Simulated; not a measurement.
**C$_{9}$H$_{12}$MoO$_{3}$: one change and its effect**

System: C$_{9}$H$_{12}$MoO$_{3}$ (fac-Mo(C2H4)3(CO)3).
Method of the first run: RKS PBE0-D4/def2-TZVP.

The geometry comes from this level: PBE-D4/def2-SVP. Text and figures count atoms from 1; the logs count them from 0 in places.

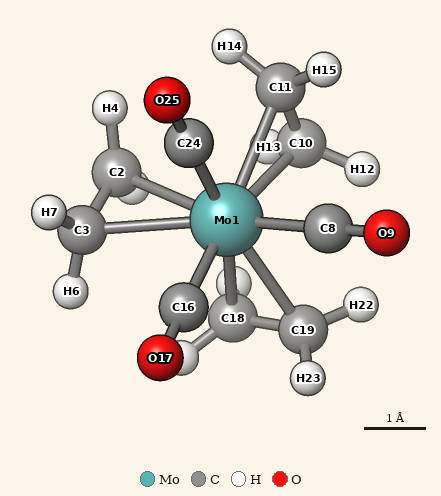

The structure (ball-and-stick view, seen at a tilt; atoms are numbered from 1 in the order of the input). Sticks mark near contacts.

### Input, the first run
```yaml
crystal:
  periodic: [false, false, false]
  atoms:
    - {symbol: Mo, position_ang: [-0.291806, -0.302138, -0.297201]}
    - {symbol: C, position_ang: [0.268164, -0.415229, 2.049829]}
    - {symbol: C, position_ang: [-1.119421, -0.491409, 2.020788]}
    - {symbol: H, position_ang: [0.867376, -1.330245, 2.174443]}
    - {symbol: H, position_ang: [0.770316, 0.530880, 2.302057]}
    - {symbol: H, position_ang: [-1.743906, 0.390774, 2.228408]}
    - {symbol: H, position_ang: [-1.634494, -1.461130, 2.100361]}
    - {symbol: C, position_ang: [-0.252471, -0.429938, -2.278835]}
    - {symbol: O, position_ang: [-0.255532, -0.544475, -3.439991]}
    - {symbol: C, position_ang: [2.044902, 0.295959, -0.421000]}
    - {symbol: C, position_ang: [2.039871, -1.093104, -0.471698]}
    - {symbol: H, position_ang: [2.159341, 0.880524, -1.346791]}
    - {symbol: H, position_ang: [2.287863, 0.819756, 0.515754]}
    - {symbol: H, position_ang: [2.257723, -1.697600, 0.421858]}
    - {symbol: H, position_ang: [2.128551, -1.624407, -1.431820]}
    - {symbol: C, position_ang: [-2.273793, -0.298022, -0.425808]}
    - {symbol: O, position_ang: [-3.434684, -0.321905, -0.540553]}
    - {symbol: C, position_ang: [-0.454017, 2.042055, 0.261490]}
    - {symbol: C, position_ang: [-0.506791, 2.012638, -1.127160]}
    - {symbol: H, position_ang: [-1.380724, 2.150341, 0.845712]}
    - {symbol: H, position_ang: [0.479338, 2.309601, 0.779295]}
    - {symbol: H, position_ang: [0.381988, 2.235398, -1.736891]}
    - {symbol: H, position_ang: [-1.469117, 2.075903, -1.658095]}
    - {symbol: C, position_ang: [-0.386837, -2.285658, -0.259790]}
    - {symbol: O, position_ang: [-0.481839, -3.448568, -0.264383]}
basis:
  gaussian: {orbitals: def2-TZVP, initial_orbitals: start.molden}
hamiltonian: {xc: pbe0, dispersion: d4}
scf: {omitted_lower_state_checks: [starts]}
output: {orbitals: {seedname: orbitals}}
```

Command:
```bash
dft run in.yaml --threads 4 --pin off --events-out ev --progress --plain --max-ram 9574MiB
```

Hardware: 4 threads of Intel Xeon @ 2.50GHz, 180 GiB of memory available, shared host.

### Output (the first run)
```
Functional definition: PBE0
  parameter a = 0.25
  parameter kappa = 0.804
  parameter beta = 0.06672455060314922
  exchange = (1 - a)*pbe_x(kappa = kappa, mu = beta*pi^2/3) + a*exact_x
  correlation = pbe_c(beta = beta)
these checks for a lower state are left out or cut short: starts
2979 factors; their error is unknown
mean field evaluation 1: about -17505.9046 eV, gradient 2.2e2 eV
mean field evaluation 2: about -17513.9735 eV, gradient 7.6e0 eV
mean field evaluation 4: about -17514.1861 eV, gradient 7.1e-1 eV
mean field evaluation 8: about -17514.1869 eV, gradient 1.5e-5 eV
mean field -17514.18691270 eV, -643.6344974996 hartree, gradient 1.5e-5 eV, S^2 0.000000; 0 other end points of the search recorded, 0 dependent functions left out
reference -17514.18695898 eV, -643.6344992002 hartree; 52, 52 occupied and 432, 432 virtual orbitals, 2979 factors
Total energy: -17514.99421743 eV, -643.6641654010 hartree
Checks for a lower state left out: starts
```

The second run used a changed input.

### The two runs side by side

| quantity | the first run | the second run |
| --- | --- | --- |
| outcome | converged | converged |
| total energy (hartree) | −643.664165 | −642.995213 |
| HOMO (eV) | −6.28 | −6.23 |
| LUMO (eV) | −1.34 | −1.23 |
| basis functions | 484 | 259 |
| wall time (shared host) | 2.8 min | 45 s |

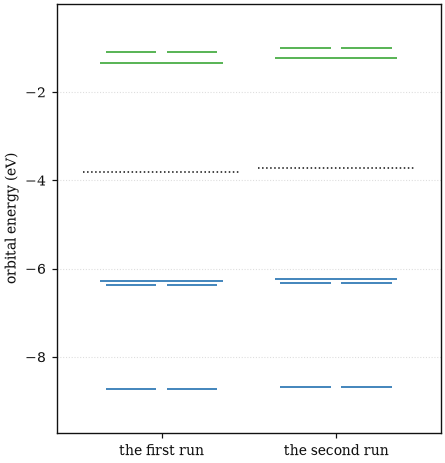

The five highest filled and three lowest empty orbital energies of the two runs; the dotted lines part filled from empty levels. The HOMO–LUMO gap is 4.94 eV in the first run and 4.99 eV in the second run.

Which change of the input explains these differences?

The change (lines with − go, lines with + come):
```diff
-  gaussian: {orbitals: def2-TZVP, initial_orbitals: start.molden}
+  gaussian: {orbitals: def2-SVP, initial_orbitals: start.molden}
```

The total energy of the second run is 419.8 kcal/mol higher, which measures the change of settings and not a stability. The HOMO goes from −6.28 to −6.23 eV. The LUMO goes from −1.34 to −1.23 eV. The basis functions go from 484 to 259. On the same kind of shared host the second run took about 0.27 times as long.

### Output (the second run)
```
Functional definition: PBE0
  parameter a = 0.25
  parameter kappa = 0.804
  parameter beta = 0.06672455060314922
  exchange = (1 - a)*pbe_x(kappa = kappa, mu = beta*pi^2/3) + a*exact_x
  correlation = pbe_c(beta = beta)
these checks for a lower state are left out or cut short: starts
2889 factors; their error is unknown
mean field evaluation 1: about -17495.7098 eV, gradient 1.2e1 eV
mean field evaluation 2: about -17495.9682 eV, gradient 2.1e-1 eV
mean field evaluation 4: about -17495.9838 eV, gradient 4.3e-4 eV
mean field -17495.98376914 eV, -642.9655443123 hartree, gradient 1.6e-5 eV, S^2 0.000000; 0 other end points of the search recorded, 0 dependent functions left out
reference -17495.98382684 eV, -642.9655464328 hartree; 52, 52 occupied and 207, 207 virtual orbitals, 2889 factors
Total energy: -17496.79108529 eV, -642.9952126335 hartree
Checks for a lower state left out: starts
```
